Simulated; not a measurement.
# The potential across La/Ni(111)

A slab of La/Ni(111) between vacuum on both sides (PBE, 6 × 6 k-points in the plane). The curve is the electrostatic potential energy of an electron, averaged over planes parallel to the surface; zero is the Fermi level.

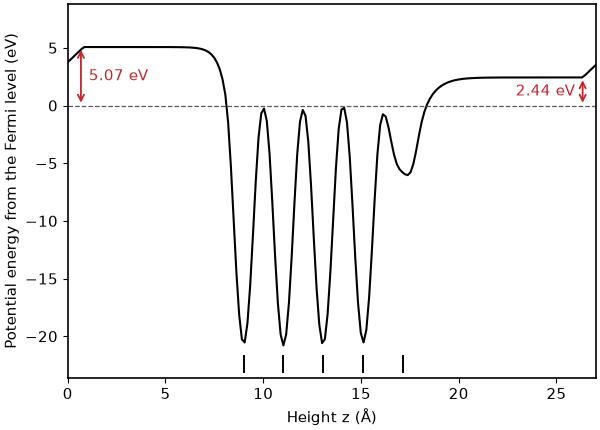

Away from the slab the potential is flat, and its height above the Fermi level is the work function: 2.44 eV on the upper face and 5.07 eV on the lower one. The difference of 2.63 eV is the step that the slab's dipole makes between its two sides. The kink at the cell's edge is the counter-step of the dipole correction. The ticks at the foot mark the five atomic layers, the adsorbate among them, 8.2 Å from the first to the last. There is one La atom to 21.5 Å² of surface. La sits on the upper face alone, in fcc hollows; whether it would rather sit elsewhere isn't told here. The lower face is bare. Near the atoms the curve depends on how their cores are smoothed; only its flat parts count here. With so few layers the work function can still change by about a tenth of an eV as the slab grows.

Unless a measurement is named, the values are calculated.

The run (relaxation of atoms and DOS, PBE, spin-polarised, LaNi16, 17 atoms, k-mesh 6×6×1, cutoff 420 eV) took 17 min on 4 threads of Arm Neoverse V1, shared host.
